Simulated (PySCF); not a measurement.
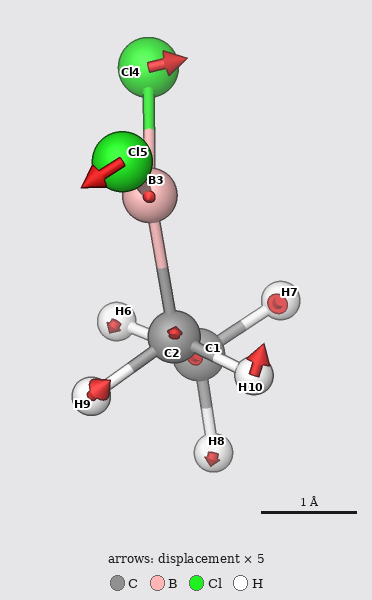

This is a relaxation of C2H5BCl2. The starting structure is drawn; red arrows show the displacements, 5 times their true length. The two geometries are superimposed by the best rigid fit.

A ball-and-stick model, seen from a free direction.

The start comes from GFN2-xTB. Its atoms were then displaced at random by about 0.01 Å.

Method: PBE0-D3(BJ)/def2-TZVP geometry optimisation, gas phase in PySCF 2.14.0, density-fitted response routines. 

### Which element moves most?

Chlorine: up to 0.11 Å, against 0.07 Å for hydrogen.

### What did the optimiser do to the structure, and how much energy did it gain?

The energy falls by 6.57 kJ/mol in 5 geometry steps. The atom that moves furthest after the best rigid fit is Cl5 (0.11 Å). By element the largest moves are Cl 0.11 Å, H 0.07 Å, C 0.04 Å, B 0.02 Å. Near-neighbour distances that change, for instance: B3–Cl4 1.721 → 1.749 Å, C1–H6 1.116 → 1.092 Å, C1–C2 1.498 → 1.521 Å, C2–B3 1.578 → 1.556 Å. Among the angles between lasting bonds that change: B3–C2–H10 109.3° → 105.9°, C1–C2–B3 115.2° → 117.6°.

Timing: the PBE0-D3(BJ)/def2-TZVP geometry optimisation behind this (10 atoms in its input) needed 3.2 min of wall time on 2 threads of AMD EPYC, with a peak memory of 0.92 GiB. The host was shared with other jobs.
